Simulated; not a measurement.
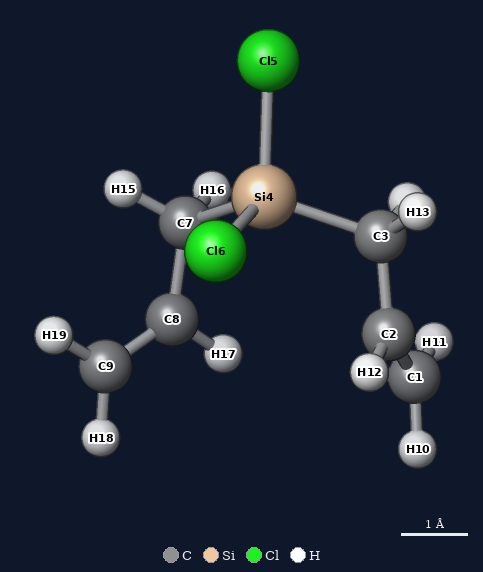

C6H10Cl2Si, before the relaxation. The picture is a ball-and-stick view, seen at a tilt.

The start comes from PBE-D4/def2-SVP.

All numbers below come from RKS PBE0-D4/def2-TZVP.

The input:
```yaml
crystal:
  periodic: [false, false, false]
  atoms:
    - {symbol: C, position_ang: [-1.938363, -1.443527, 1.123218]}
    - {symbol: C, position_ang: [-1.841734, -0.172203, 0.691099]}
    - {symbol: C, position_ang: [-1.030574, 0.906721, 1.343415]}
    - {symbol: Si, position_ang: [0.413967, 1.515559, 0.286386]}
    - {symbol: Cl, position_ang: [1.364091, 3.048477, 1.340573]}
    - {symbol: Cl, position_ang: [-0.354359, 2.313395, -1.479580]}
    - {symbol: C, position_ang: [1.715285, 0.216678, -0.151382]}
    - {symbol: C, position_ang: [1.168624, -0.900033, -0.993505]}
    - {symbol: C, position_ang: [1.246591, -0.958636, -2.335599]}
    - {symbol: H, position_ang: [-2.542256, -2.186715, 0.580102]}
    - {symbol: H, position_ang: [-1.425022, -1.784517, 2.038461]}
    - {symbol: H, position_ang: [-2.375004, 0.121105, -0.231166]}
    - {symbol: H, position_ang: [-1.646870, 1.811006, 1.546071]}
    - {symbol: H, position_ang: [-0.607773, 0.573718, 2.316264]}
    - {symbol: H, position_ang: [2.528962, 0.765814, -0.671319]}
    - {symbol: H, position_ang: [2.129994, -0.150970, 0.812290]}
    - {symbol: H, position_ang: [0.623640, -1.693461, -0.453454]}
    - {symbol: H, position_ang: [0.795990, -1.791473, -2.896972]}
    - {symbol: H, position_ang: [1.757010, -0.176238, -2.921402]}
basis:
  gaussian: {orbitals: def2-TZVP}
hamiltonian: {xc: pbe0, dispersion: d4}
relax: {f_tol: 0.005, max_steps: 150}
```

**Predict the outcome.**

The largest move after the best rigid fit is that of H19, 0.16 Å. By element the largest moves are H 0.16 Å, C 0.08 Å, Cl 0.06 Å, Si 0.03 Å. Near-neighbour distances that change, for instance: Si4–Cl6 2.085 → 2.052 Å, Si4–Cl5 2.089 → 2.058 Å, C3–Si4 1.891 → 1.869 Å, C1–C2 1.346 → 1.327 Å. The energy falls by 10.4 kJ/mol in 12 geometry steps. The largest force component goes from 0.65 to 0.0026 eV/Å. The run took about 40 s of wall time on a shared GPU.

Final geometry:

```xyz
19

C    -1.9381   -1.4184    1.1508
C    -1.8461   -0.1692    0.7134
C    -1.0235    0.8984    1.3482
Si    0.3884    1.5040    0.2835
Cl    1.3494    2.9906    1.3341
Cl   -0.3870    2.3294   -1.4278
C     1.6708    0.2267   -0.1826
C     1.1399   -0.8783   -1.0316
C     1.3206   -0.9766   -2.3418
H    -2.5465   -2.1520    0.6356
H    -1.4137   -1.7495    2.0422
H    -2.3912    0.1178   -0.1830
H    -1.6317    1.7846    1.5650
H    -0.5964    0.5579    2.2975
H     2.4735    0.7680   -0.6931
H     2.0844   -0.1547    0.7584
H     0.5391   -1.6270   -0.5231
H     0.8903   -1.7936   -2.9083
H     1.9000   -0.2433   -2.8938
```

The end point in the same view:

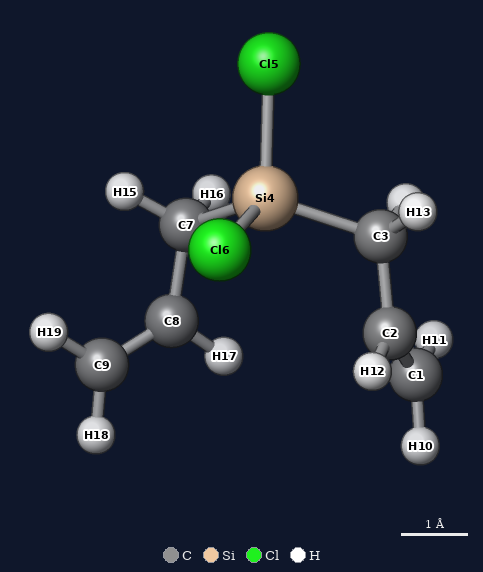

Hardware: one NVIDIA H100 GPU, with 6 threads (processor not recorded). The GPU was shared with other jobs. The program was a development build.
